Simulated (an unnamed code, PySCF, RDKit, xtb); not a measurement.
# Solving KNO, step by step

Task: start from the formula KNO, draw up candidate structures, narrow them down in stages, and characterise the one that lies lowest at 298.15 K.

Plan: many cheap relaxations first (GFN2-xTB), then density-functional screening, relaxation at B3LYP-D3(BJ)/def2-SVP, vibrations and a final energy. The numbers are computed, not measured.

6 further runs of the same task are left out: 1 that didn't finish, 5 set aside as unsound or not needed.

## (1) Drawing up candidates

A program enumerates the bonding patterns with one Lewis structure each (two rings at most, one unusual centre or charged pair), with their diastereomers. O–O, O–halogen and N–halogen bonds and N–N–N chains are not drawn. That gives 3 candidates.

```csv
label,SMILES,spin
c294,O=[N][K],singlet
c565,[N-]=[O+][K],singlet
c701,[N]1=[O+][K-]1,singlet
```

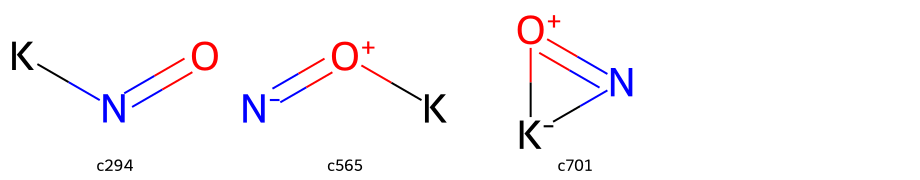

Structural formulas of the candidates.

Candidates are built by distance geometry, with a force field where one applies, in up to four conformers (letters a to d). 2 starts with atoms placed at random are added, to find patterns that the rules miss.

## (2) Cheap relaxation of all starts

All 5 starts are relaxed the same way. One of them, c265 (atoms placed at random), in full:

start.xyz

```xyz
3
c265
K     -1.195260    -0.356260     0.746250
N      1.215200    -0.026570    -0.689830
O      1.149870    -0.221610     1.273280
```

Command:

```bash
$ xtb start.xyz --gfn 2 --opt
```

What it wrote (excerpt; [...] marks lines left out):

```text
* xtb version 6.7.1
[...]
          :  # basis functions                  12          :
[...]
          :  # electrons                        12          :
[...]
          :  Hamiltonian                  GFN2-xTB          :
[...]
          :  net charge                          0          :
          :  unpaired electrons                  0          :
[...]
   *** convergence criteria satisfied after 32 iterations ***
[...]
   *** GEOMETRY OPTIMIZATION CONVERGED AFTER 11 ITERATIONS ***
[...]
   *** convergence criteria satisfied after 3 iterations ***
[...]
         ::                     SUMMARY                     ::
         :::::::::::::::::::::::::::::::::::::::::::::::::::::
         :: total energy              -7.065528687070 Eh    ::
         :: gradient norm              0.000556211426 Eh/a0 ::
         :: HOMO-LUMO gap              0.022930408800 eV    ::
         ::.................................................::
         :: SCC energy                -7.084268259390 Eh    ::
         :: -> isotropic ES            0.067001557960 Eh    ::
         :: -> anisotropic ES          0.001609642323 Eh    ::
         :: -> anisotropic XC          0.003770974924 Eh    ::
         :: -> dispersion             -0.000753704940 Eh    ::
         :: repulsion energy           0.018739572321 Eh    ::
         :: add. restraining           0.000000000000 Eh    ::
         :: total charge              -0.000000000000 e     ::
         :::::::::::::::::::::::::::::::::::::::::::::::::::::
[...]
         6        1.2182           -0.2603822              -7.0854 (HOMO)
         7        0.7818           -0.2595396              -7.0624 (LUMO)
[...]
          | TOTAL ENERGY               -7.065528687070 Eh   |
          | GRADIENT NORM               0.000556211426 Eh/α |
          | HOMO-LUMO GAP               0.022930408800 eV   |
           -------------------------------------------------
[...]
```

## (3) What the search left

2 of the 5 relaxations converged; 1 ended on a minimum already found. 1 distinct structure remains:

```csv
label,start,SMILES after,spin,energy (kcal/mol)
c150,random,[N]1[O][K]1 ‡,singlet,0.0
```

‡ marks the bonded skeleton alone, with all bonds drawn single: no Lewis structure was assigned that passes a check against the bond lengths.

## (4) Single points on the low minima

A choice of the minima (the low ones first, few conformers of a pattern, up to a cap) and the lowest that fell apart get a single point at r2SCAN-D4/def2-SVP on the tight-binding geometry, and one at HF/STO-3G for comparison. The lowest singlets are also tried as triplets at the same geometry (label ending in t). The first, c150:

input.yaml

```yaml
crystal:
  periodic: [false, false, false]
  atoms:
    - symbol: K
      position_ang: [-0.808513, 0.098236, -0.804229]
    - symbol: "N"
      position_ang: [0.157622, 0.512410, 1.358498]
    - symbol: O
      position_ang: [-0.869149, -0.188716, 1.320391]
basis:
  gaussian: {orbitals: def2-SVP}
hamiltonian: {xc: r2scan, dispersion: d4}
scf: {lower_state_search: off}
```

Command:

```bash
$ dft run input.yaml --threads 1 --pin off --max-ram 2610MiB --events-out events.jsonl --progress --plain --runs-dir runs
```

What it wrote (excerpt; [...] marks lines left out):

```text
Warning: RAYON_NUM_THREADS=1 ignored (pool sized by the plan → 1); use --threads N
Functional definition: r2SCAN
  name "r2SCAN"
[...]
591 factors; their error is unknown
[...]
mean field -19850.78909742 eV, -729.5030439821 hartree, gradient 3.8e-6 eV, S^2 0.000000; 0 other end points of the search recorded, 0 dependent functions left out
reference -19850.78912730 eV, -729.5030450803 hartree; 17, 17 occupied and 35, 35 virtual orbitals, 591 factors
Total energy: -19850.79595354 eV, -729.5032959397 hartree
Checks for a lower state left out: stability, starts, cluster_reference, orbital_swaps, neighbouring_geometries, increment
```

It took 1.6 s on 1 thread of Arm Neoverse V2, shared host.

Relative energies in kcal/mol, each column from its lowest structure that stays in one piece:

```csv
label,SMILES,spin,GFN2-xTB,HF/STO-3G,r2SCAN-D4/def2-SVP
c150t,[N]1[O][K]1 ‡,triplet,–,–,0.0
c150,[N]1[O][K]1 ‡,singlet,0.0,0.0,28.9
```

‡ marks the bonded skeleton alone, with all bonds drawn single: no Lewis structure was assigned that passes a check against the bond lengths.

## (5) Refinement at B3LYP-D3(BJ)/def2-SVP

2 candidates are relaxed at B3LYP-D3(BJ)/def2-SVP (chosen among the lowest in one piece, with other spins of them). The first, c150t:

input.py

```python
from pyscf import gto, dft
from pyscf.geomopt.geometric_solver import kernel as optimise

molecule = gto.M(
    atom=[
    ('K', (-0.808513, 0.098236, -0.804229)),
    ('N', (0.157622, 0.512410, 1.358498)),
    ('O', (-0.869149, -0.188716, 1.320391)),
],
    verbose=3,
    spin=2,
    max_memory=1860,
    basis='def2-svp',
    charge=0,
)

ks = dft.UKS(molecule, xc='b3lyp')
ks = ks.density_fit(auxbasis='def2-universal-jkfit')
ks.max_cycle = 100
ks.conv_tol = 1e-10
ks.disp = 'd3bj'
ks.grids.level = 4
converged, mol_eq = optimise(ks, maxsteps=100, convergence_set='GAU_TIGHT')
print('converged:', converged)
print(mol_eq.tostring())

ks.reset(mol_eq)
molecule = mol_eq
ks.kernel()
if not ks.converged:
    ks = ks.newton().run(ks.mo_coeff, ks.mo_occ)
energy = ks.e_tot
print('Final energy', energy)
```

Command:

```bash
$ OMP_NUM_THREADS=1 python input.py
```

What it wrote:

```text
#|     Arguments passed to driver run_optimizer():      |#
convergence_set           GAU_TIGHT
maxiter                   100
----------------------------------------------------------
Custom engine selected.
Bonds will be generated from interatomic distances less than 1.20 times sum of covalent radii
9 internal coordinates being used (instead of 9 Cartesians)
Internal coordinate system (atoms numbered from 1):
Distance 1-2
Distance 1-3
Distance 2-3
Angle 2-1-3
Angle 1-2-3
Angle 1-3-2
Translation-X 1-3
Translation-Y 1-3
Translation-Z 1-3
Rotation-A 1-3
Rotation-B 1-3
Rotation-C 1-3
> ===== Optimization Info: ====
> Job type: Energy minimization
> Maximum number of optimization cycles: 100
> Initial / maximum trust radius (Angstrom): 0.100 / 0.300
> Convergence Criteria:
> Will converge when all 5 criteria are reached:
>  |Delta-E| < 1.00e-06
>  RMS-Grad  < 1.00e-05
>  Max-Grad  < 1.50e-05
>  RMS-Disp  < 4.00e-05
>  Max-Disp  < 6.00e-05
> === End Optimization Info ===

Geometry optimization cycle 1
Cartesian coordinates (Angstrom)
 Atom        New coordinates             dX        dY        dZ
   K  -0.808513   0.098236  -0.804229    0.000000  0.000000  0.000000
   N   0.157622   0.512410   1.358498    0.000000  0.000000  0.000000
   O  -0.869149  -0.188716   1.320391    0.000000  0.000000  0.000000

WARN: Mole.unit (angstrom) is changed to Bohr

WARN: HOMO -0.183832707032568 >= LUMO -0.19471219195875

WARN: HOMO -0.00695209390749074 >= LUMO -0.0488234945650907

converged SCF energy = -729.659527247827  <S^2> = 2.0087228  2S+1 = 3.0058096
--------------- DFUKS_Scanner gradients ---------------
         x                y                z
0 K     0.0027228386    -0.0045295996     0.0554399919
1 N    -0.0227635876    -0.0145247429    -0.0097543521
2 O     0.0200383715     0.0190652505    -0.0456890748
----------------------------------------------
cycle 1: E = -729.659527248  dE = -729.66  norm(grad) = 0.0823306
Step    0 : Gradient = 4.753e-02/5.569e-02 (rms/max) Energy = -729.6595272478
Hessian Eigenvalues: 5.00000e-02 5.00000e-02 5.00000e-02 ... 8.35371e-02 1.57028e-01 8.00544e-01

Geometry optimization cycle 2
Cartesian coordinates (Angstrom)
 Atom        New coordinates             dX        dY        dZ
   K  -0.821854   0.102039  -0.917157   -0.013341  0.003803 -0.112928
   N   0.169260   0.516320   1.393278    0.011638  0.003910  0.034780
   O  -0.867371  -0.196776   1.398648    0.001778 -0.008060  0.078257
converged SCF energy = -729.670610848664  <S^2> = 2.009261  2S+1 = 3.0061677
--------------- DFUKS_Scanner gradients ---------------
         x                y                z
0 K    -0.0007955892    -0.0017153680     0.0101152152
1 N    -0.0040634608    -0.0029617833     0.0013648693
2 O     0.0048586927     0.0046924572    -0.0114661168
----------------------------------------------
cycle 2: E = -729.670610849  dE = -0.0110836  norm(grad) = 0.0176107
Step    1 : Displace = 8.266e-02/1.138e-01 (rms/max) Trust = 1.000e-01 (=) Grad = 1.017e-02/1.331e-02 (rms/max) E (change) = -729.6706108487 (-1.108e-02) Quality = 1.097
Hessian Eigenvalues: 4.99999e-02 5.00000e-02 5.00000e-02 ... 7.39716e-02 1.44082e-01 7.94488e-01

Geometry optimization cycle 3
Cartesian coordinates (Angstrom)
 Atom        New coordinates             dX        dY        dZ
   K  -0.821305   0.105204  -0.941969    0.000549  0.003165 -0.024812
   N   0.169830   0.516559   1.393249    0.000570  0.000239 -0.000029
   O  -0.868475  -0.200785   1.422940   -0.001104 -0.004009  0.024292
converged SCF energy = -729.671372104002  <S^2> = 2.0094247  2S+1 = 3.0062766
--------------- DFUKS_Scanner gradients ---------------
         x                y                z
0 K    -0.0011808380    -0.0012422858     0.0037206398
1 N     0.0008716283     0.0002966440     0.0025107838
2 O     0.0003119725     0.0009586121    -0.0062128956
----------------------------------------------
cycle 3: E = -729.671372104  dE = -0.000761255  norm(grad) = 0.00797176
Step    2 : Displace = 2.028e-02/2.484e-02 (rms/max) Trust = 1.414e-01 (+) Grad = 4.602e-03/6.294e-03 (rms/max) E (change) = -729.6713721040 (-7.613e-04) Quality = 1.430
Hessian Eigenvalues: 4.83269e-02 5.00000e-02 5.00000e-02 ... 5.00612e-02 1.18828e-01 8.14761e-01

Geometry optimization cycle 4
Cartesian coordinates (Angstrom)
 Atom        New coordinates             dX        dY        dZ
   K  -0.817576   0.109854  -0.960926    0.003729  0.004650 -0.018957
   N   0.166819   0.515202   1.385621   -0.003011 -0.001358 -0.007628
   O  -0.869346  -0.204973   1.448328   -0.000872 -0.004188  0.025388
converged SCF energy = -729.671701916506  <S^2> = 2.0095197  2S+1 = 3.0063398
--------------- DFUKS_Scanner gradients ---------------
         x                y                z
0 K    -0.0012583814    -0.0008211050    -0.0003857289
1 N     0.0028075102     0.0015952010     0.0027956863
2 O    -0.0015425593    -0.0007663367    -0.0023881359
----------------------------------------------
cycle 4: E = -729.671701917  dE = -0.000329813  norm(grad) = 0.00541471
Step    3 : Displace = 1.937e-02/2.616e-02 (rms/max) Trust = 2.000e-01 (+) Grad = 3.126e-03/4.271e-03 (rms/max) E (change) = -729.6717019165 (-3.298e-04) Quality = 1.318
Hessian Eigenvalues: 3.44655e-02 5.00000e-02 5.00000e-02 ... 5.00223e-02 1.08327e-01 8.26873e-01

[... 6 lines left out ...]
converged SCF energy = -729.671833528227  <S^2> = 2.0095361  2S+1 = 3.0063507
[... 16 lines left out ...]
converged SCF energy = -729.671929591028  <S^2> = 2.0095266  2S+1 = 3.0063443
[... 16 lines left out ...]
converged SCF energy = -729.671956017346  <S^2> = 2.0095154  2S+1 = 3.0063369
[... 16 lines left out ...]
converged SCF energy = -729.671961831152  <S^2> = 2.0095122  2S+1 = 3.0063348
[... 16 lines left out ...]
converged SCF energy = -729.67196279707  <S^2> = 2.0095133  2S+1 = 3.0063355
[... 16 lines left out ...]
converged SCF energy = -729.671962834668  <S^2> = 2.0095144  2S+1 = 3.0063362
[... 16 lines left out ...]
converged SCF energy = -729.671962853594  <S^2> = 2.0095157  2S+1 = 3.0063371
[... 16 lines left out ...]
converged SCF energy = -729.67196285753  <S^2> = 2.0095182  2S+1 = 3.0063388
[... 17 lines left out ...]
converged SCF energy = -729.671962859782  <S^2> = 2.0095196  2S+1 = 3.0063397
[... 16 lines left out ...]
converged SCF energy = -729.671962907048  <S^2> = 2.0095174  2S+1 = 3.0063382
[... 5 lines left out ...]
----------------------------------------------
cycle 14: E = -729.671962907  dE = -4.72662e-08  norm(grad) = 0.000227551
Step   13 : Displace = 6.109e-05/7.865e-05 (rms/max) Trust = 6.171e-05 (-) Grad = 1.309e-04/1.694e-04 (rms/max) E (change) = -729.6719629070 (-4.727e-08) Quality = 1.251
Hessian Eigenvalues: 3.62869e-03 2.86404e-02 3.58595e-02 ... 5.00039e-02 5.01331e-02 5.66630e-01

Geometry optimization cycle 15
Cartesian coordinates (Angstrom)
 Atom        New coordinates             dX        dY        dZ
   K  -0.807659   0.116966  -0.967269    0.000028  0.000022 -0.000009
   N   0.151736   0.515276   1.333651   -0.000073 -0.000043 -0.000069
   O  -0.868718  -0.209392   1.479948    0.000046  0.000022  0.000079
converged SCF energy = -729.67196293408  <S^2> = 2.009515  2S+1 = 3.0063366
--------------- DFUKS_Scanner gradients ---------------
         x                y                z
0 K    -0.0000074767    -0.0000059593     0.0000067380
1 N     0.0000393154     0.0000113974     0.0000386755
2 O    -0.0000253822    -0.0000041078    -0.0000226021
----------------------------------------------
cycle 15: E = -729.671962934  dE = -2.70312e-08  norm(grad) = 6.69343e-05
Step   14 : Displace = 8.555e-05/1.099e-04 (rms/max) Trust = 8.727e-05 (+) Grad = 3.730e-05/4.970e-05 (rms/max) E (change) = -729.6719629341 (-2.703e-08) Quality = 0.827
Hessian Eigenvalues: 3.62886e-03 2.80452e-02 3.57102e-02 ... 5.00039e-02 5.01342e-02 5.78246e-01

Geometry optimization cycle 16
Cartesian coordinates (Angstrom)
 Atom        New coordinates             dX        dY        dZ
   K  -0.807603   0.117008  -0.967279    0.000055  0.000042 -0.000010
   N   0.151675   0.515247   1.333523   -0.000061 -0.000029 -0.000128
   O  -0.868712  -0.209406   1.480090    0.000006 -0.000014  0.000141
converged SCF energy = -729.671962944079  <S^2> = 2.0095145  2S+1 = 3.0063363
--------------- DFUKS_Scanner gradients ---------------
         x                y                z
0 K    -0.0000031242    -0.0000031216     0.0000082903
1 N     0.0000120679    -0.0000067777     0.0000322576
2 O    -0.0000025369     0.0000111914    -0.0000177225
----------------------------------------------
cycle 16: E = -729.671962944  dE = -9.99921e-09  norm(grad) = 4.20254e-05
Step   15 : Displace = 1.238e-04/1.453e-04 (rms/max) Trust = 1.234e-04 (+) Grad = 2.195e-05/2.601e-05 (rms/max) E (change) = -729.6719629441 (-9.999e-09) Quality = 0.564
Hessian Eigenvalues: 3.63036e-03 2.01574e-02 3.50957e-02 ... 5.00051e-02 5.01325e-02 6.30091e-01

Geometry optimization cycle 17
Cartesian coordinates (Angstrom)
 Atom        New coordinates             dX        dY        dZ
   K  -0.807552   0.117048  -0.967293    0.000051  0.000040 -0.000014
   N   0.151626   0.515227   1.333390   -0.000049 -0.000020 -0.000133
   O  -0.868713  -0.209427   1.480233   -0.000002 -0.000020  0.000144
converged SCF energy = -729.671962947701  <S^2> = 2.0095145  2S+1 = 3.0063363
--------------- DFUKS_Scanner gradients ---------------
         x                y                z
0 K     0.0000011580    -0.0000001840     0.0000085674
1 N     0.0000070881    -0.0000091403     0.0000226950
2 O    -0.0000018860     0.0000105822    -0.0000084251
----------------------------------------------
cycle 17: E = -729.671962948  dE = -3.62184e-09  norm(grad) = 3.01686e-05
Step   16 : Displace = 1.236e-04/1.446e-04 (rms/max) Trust = 1.234e-04 (=) Grad = 1.355e-05/1.710e-05 (rms/max) E (change) = -729.6719629477 (-3.622e-09) Quality = 0.298
Hessian Eigenvalues: 3.62947e-03 1.97796e-02 3.51209e-02 ... 5.00117e-02 5.01346e-02 6.28269e-01

Geometry optimization cycle 18
Cartesian coordinates (Angstrom)
 Atom        New coordinates             dX        dY        dZ
   K  -0.807515   0.117082  -0.967316    0.000038  0.000034 -0.000023
   N   0.151582   0.515213   1.333248   -0.000044 -0.000014 -0.000142
   O  -0.868710  -0.209445   1.480380    0.000003 -0.000018  0.000146
converged SCF energy = -729.671962945535  <S^2> = 2.0095148  2S+1 = 3.0063365
--------------- DFUKS_Scanner gradients ---------------
         x                y                z
0 K     0.0000052853     0.0000027997     0.0000075217
1 N     0.0000069622    -0.0000081136     0.0000129502
2 O    -0.0000059286     0.0000065458     0.0000023765
----------------------------------------------
cycle 18: E = -729.671962946  dE = 2.16562e-09  norm(grad) = 2.1401e-05
Step   17 : Displace = 1.244e-04/1.488e-04 (rms/max) Trust = 1.234e-04 (=) Grad = 4.284e-06/5.207e-06 (rms/max) E (change) = -729.6719629455 (+2.166e-09) Quality = -0.351
Hessian Eigenvalues: 3.62596e-03 1.98979e-02 3.50959e-02 ... 5.00375e-02 5.01434e-02 6.28338e-01

Geometry optimization cycle 19
Cartesian coordinates (Angstrom)
 Atom        New coordinates             dX        dY        dZ
   K  -0.807543   0.117072  -0.967358   -0.000029 -0.000010 -0.000042
   N   0.151567   0.515237   1.333119   -0.000015  0.000024 -0.000129
   O  -0.868684  -0.209436   1.480431    0.000026  0.000008  0.000052
converged SCF energy = -729.671962942768  <S^2> = 2.0095149  2S+1 = 3.0063366
--------------- DFUKS_Scanner gradients ---------------
         x                y                z
0 K     0.0000071353     0.0000041728     0.0000067440
1 N     0.0000056126    -0.0000085099     0.0000084708
2 O    -0.0000064276     0.0000055961     0.0000076343
----------------------------------------------
cycle 19: E = -729.671962943  dE = 2.76748e-09  norm(grad) = 2.05035e-05
Step   18 : Displace = 6.090e-05/7.351e-05 (rms/max) Trust = 6.171e-05 (-) Grad = 5.185e-07/7.263e-07 (rms/max) E (change) = -729.6719629428 (+2.767e-09) Quality = -3.611
Not rejecting step - energy change meets convergence criteria
Hessian Eigenvalues: 3.38885e-03 2.07402e-02 3.51192e-02 ... 5.00941e-02 5.02518e-02 6.28543e-01

Geometry optimization cycle 20
Cartesian coordinates (Angstrom)
 Atom        New coordinates             dX        dY        dZ
   K  -0.807593   0.117044  -0.967389   -0.000050 -0.000028 -0.000031
   N   0.151573   0.515271   1.333052    0.000007  0.000034 -0.000067
   O  -0.868658  -0.209418   1.480411    0.000025  0.000018 -0.000020
converged SCF energy = -729.671962943269  <S^2> = 2.0095148  2S+1 = 3.0063365
--------------- DFUKS_Scanner gradients ---------------
         x                y                z
0 K     0.0000072421     0.0000042519     0.0000067011
1 N     0.0000044503    -0.0000093108     0.0000086287
2 O    -0.0000053492     0.0000063603     0.0000075137
----------------------------------------------
cycle 20: E = -729.671962943  dE = -5.01586e-10  norm(grad) = 2.05404e-05
Step   19 : Displace = 1.447e-06/1.799e-06 (rms/max) Trust = 3.045e-05 (-) Grad = 7.053e-07/9.801e-07 (rms/max) E (change) = -729.6719629433 (-5.016e-10) Quality = 19.456
Hessian Eigenvalues: 3.38885e-03 2.07402e-02 3.51192e-02 ... 5.00941e-02 5.02518e-02 6.28543e-01
Converged! =D

converged: True
K          -0.80759323        0.11704392       -0.96738858
N           0.15157344        0.51527066        1.33305247
O          -0.86865837       -0.20941820        1.48041105

WARN: HOMO -0.177774618281113 >= LUMO -0.187202006472989

WARN: HOMO -0.00221437873596786 >= LUMO -0.0583102100809794

converged SCF energy = -729.671962943267  <S^2> = 2.0095148  2S+1 = 3.0063365
Final energy -729.6719629432673
```

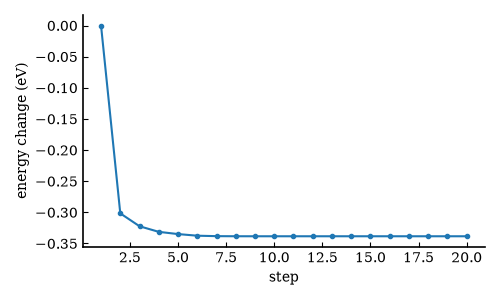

Energy along the run, all evaluated steps.

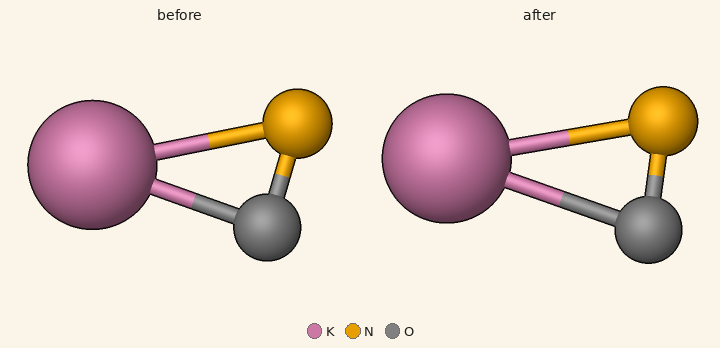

Before and after, at one scale.

After the run. Bond lengths: K1–N2 2.524 Å, K1–O3 2.470 Å, N2–O3 1.260 Å. Angles: K1–N2–O3 73.0°, N2–K1–O3 29.2°, K1–O3–N2 77.8°.

## (6) Ranking at B3LYP-D3(BJ)/def2-SVP

```csv
label,spin,r2SCAN-D4/def2-SVP (kcal/mol),"B3LYP-D3(BJ)/def2-SVP, relaxed (kcal/mol)"
c150t,triplet,0.0,0.0
c150,singlet,28.9,20.5
```

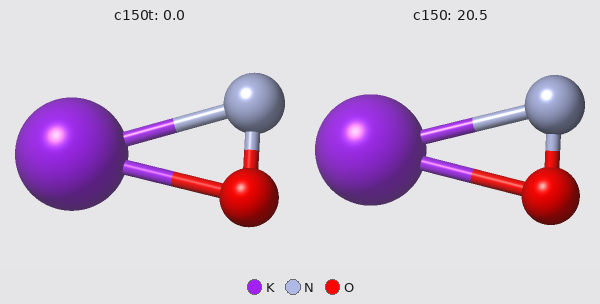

The relaxed structures, with energies at B3LYP-D3(BJ)/def2-SVP in kcal/mol.

(Continued in part 2 of 2.)
